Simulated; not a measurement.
# Which phonons couple to the electrons of HfMo₂

HfMo₂, tetragonal, space group I4/mmm (No. 139); a = 3.224 Å and c = 10.081 Å. Computed with PBE: phonons by linear response on 3 × 3 × 3 wavevectors and couplings interpolated to a 16 × 16 × 16 mesh, at the computed lattice constants.

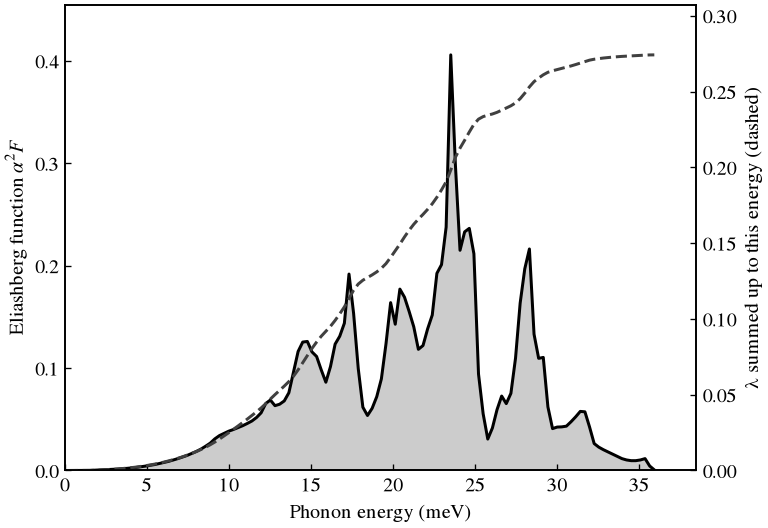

α²F counts the phonons at each energy, weighted by how strongly they scatter electrons at the Fermi level; λ is twice the integral of α²F(ω)/ω. The dashed line ends at λ = 0.27. Phonons under 19.6 meV supply half of it. The logarithmic mean of the phonon energies, weighted by the coupling, is 17.7 meV.

Spin–orbit coupling is left out; with Hf in the crystal it can change these values noticeably.

The structure was drawn up for calculations; no measured crystal of this kind stands behind it.

Run time: 18 min on 4 threads of Arm Neoverse V2, shared host (DFPT phonons and electron-phonon coupling, PBE, HfMo2, 3 atoms, k-mesh 9×9×9, cutoff 420 eV, q-mesh 3×3×3, dense mesh 16×16×16).
